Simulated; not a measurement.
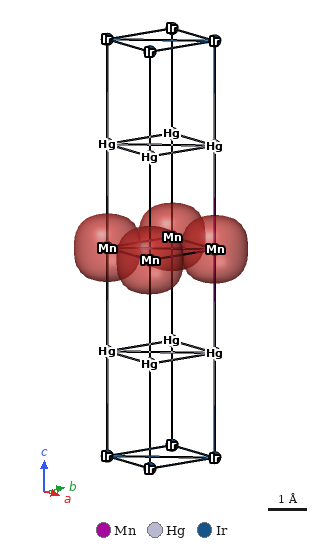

The picture shows: MnHg₂Ir. Isosurface of the magnetisation density (up minus down) at +0.2 e/Å³ (red), seen slightly off an axis. Sticks mark near contacts.

Space group P6/mmm; a structure generated by program, which may or may not match a known phase; spin-polarised.

All numbers below come from an electronic-structure code, DFT PBE, scalar-relativistic, plane waves, PAW.

The density is the valence pseudo-density of a PAW calculation; it isn't the true density close to the nuclei.

Which atoms carry the moments, and with what signs?

Answer. The largest spin moments sit on Mn: +3.7 μB in one cell of 4 atoms, with smaller moments on other sites: Ir (up to +0.29 μB): parallel main moments, as they must be, since the calculation's own cell holds one magnetic site. The cell of the calculation (4 atoms) carries 4.3 μB of net spin moment.

The PBE cell relaxation behind this (4 atoms in its input) needed 2.7 min of wall time on one thread of Intel Xeon Platinum 8581C (Emerald Rapids), with a peak memory of 0.82 GiB. The host was shared with other jobs. The program was a development build.
